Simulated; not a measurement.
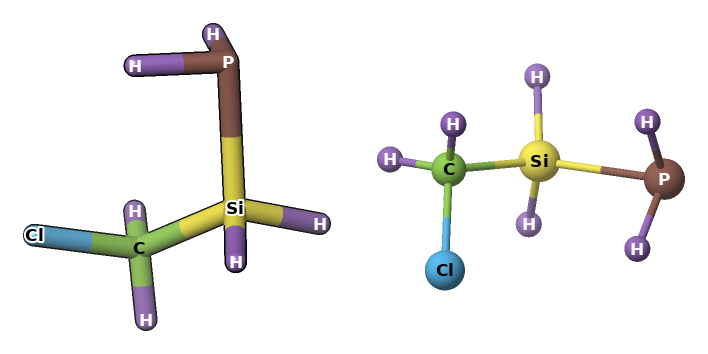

Two views of one molecule.

Identify the structure.

The molecule is CH6ClPSi. As SMILES it reads `P[SiH2]CCl`. It has no ring. Among its groups: C–Cl bond, Si–H bond. This geometry has C1 symmetry. Coordination: 1 P trigonal pyramidal; 1 Si tetrahedral; 1 C tetrahedral.

More results for the same structure follow; atom numbers are the same in all pictures, views and colours differ. The geometry was computed by an optimisation with PBE0-D4/def2-TZVP.

## Charges

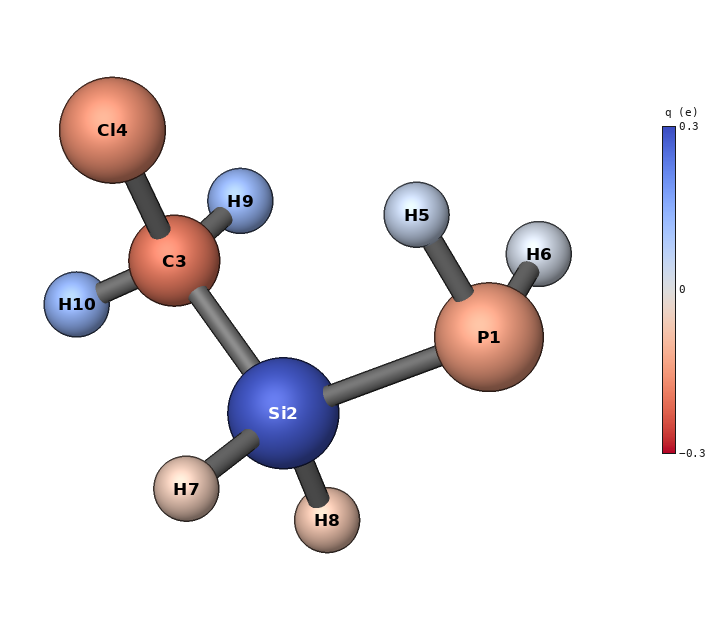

Atoms are coloured by their Mulliken charges. Method: RKS B3LYP-D4/def2-TZVPP.

List the Mulliken charges.

| atom | value (e) |
| --- | --- |
| P1 | −0.14 |
| Si2 | 0.28 |
| C3 | −0.19 |
| Cl4 | −0.16 |
| H5 | 0.05 |
| H6 | 0.03 |
| H7 | −0.06 |
| H8 | −0.07 |
| H9 | 0.13 |
| H10 | 0.13 |

## Vibrations

Harmonic vibrations computed with RKS PBE0-D4/def2-TZVP at a stationary point of the same level.

How many vibrational modes are there, and where do they lie?

24 modes: 78, 121, 160, 225, 422, 448, 574, 590, 679, 759, 788, 808, 864, 922, 1091, 1124, 1193, 1429, 2209, 2236, 2401, 2418, 3084, 3147 cm⁻¹.

## Levels of theory compared

Program: an electronic-structure code.

Compare dipole (D) at these levels: B3LYP-D4/def2-TZVPP; PBE-D4/def2-TZVPP; PBE0-D4/def2-TZVP; r2SCAN-D4/def2-TZVPP; ωB97M-V/def2-TZVPP.

```tsv
level	dipole (D)
B3LYP-D4/def2-TZVPP	1.55
PBE-D4/def2-TZVPP	1.50
PBE0-D4/def2-TZVP	1.59
r2SCAN-D4/def2-TZVPP	1.60
ωB97M-V/def2-TZVPP	1.54
```

Mulliken values depend strongly on the basis set and can even reverse the polarity of a bond.

Wall time of the runs with 10 atoms in the input: PBE-D4/def2-TZVPP single point, 4.2 s; r2SCAN-D4/def2-TZVPP single point, 8 s; B3LYP-D4/def2-TZVPP single point, 8.5 s; wB97M-V/def2-TZVPP single point, 20 s; PBE0-D4/def2-TZVP relaxation, 44 s; PBE0-D4/def2-TZVP vibrational analysis, 3.4 min. They ran on 2 threads of Arm Neoverse V1. Launch command: `dft run in.yaml --threads 2 --pin off --events-out ev --progress --plain --max-ram 4352MiB`. Each time covers all that its run computed. The hosts were shared, and the program was a development build.
